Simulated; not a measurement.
# Electrostatic potential of B/Fe(100)

A slab of B/Fe(100) between vacuum on both sides (PBEsol, 5 × 5 k-points in the plane). The curve is the electrostatic potential energy of an electron, averaged over planes parallel to the surface; zero is the Fermi level.

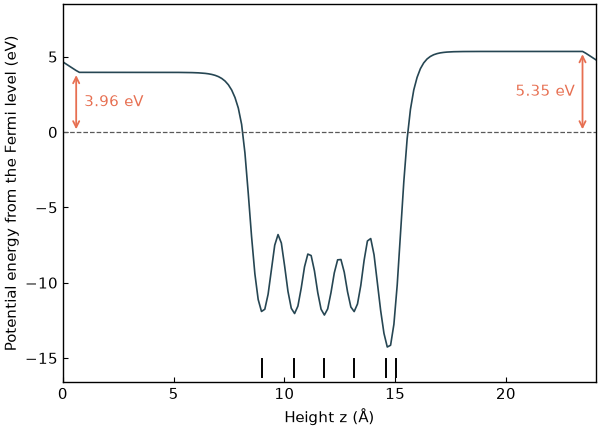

Away from the slab the potential is flat, and its height above the Fermi level is the work function: 5.35 eV on the upper face and 3.96 eV on the lower one. The difference of 1.39 eV is the step that the slab's dipole makes between its two sides. The kink at the cell's edge is the counter-step of the dipole correction. The ticks at the foot mark the six atomic layers, the adsorbate among them, 6.1 Å from the first to the last. There is one B atom to 16.5 Å² of surface. B sits on the upper face alone, in hollows; whether it would rather sit elsewhere isn't told here. The lower face is bare. Near the atoms the curve depends on how their cores are smoothed; only its flat parts count here. With so few layers the work function can still change by about a tenth of an eV as the slab grows.

Unless a measurement is named, the values are calculated.

The run (relaxation of atoms and DOS, PBEsol, spin-polarised, Fe10B, 22 atoms, k-mesh 5×5×1, cutoff 420 eV) took 11 min on 4 threads of Arm Neoverse V2, shared host.
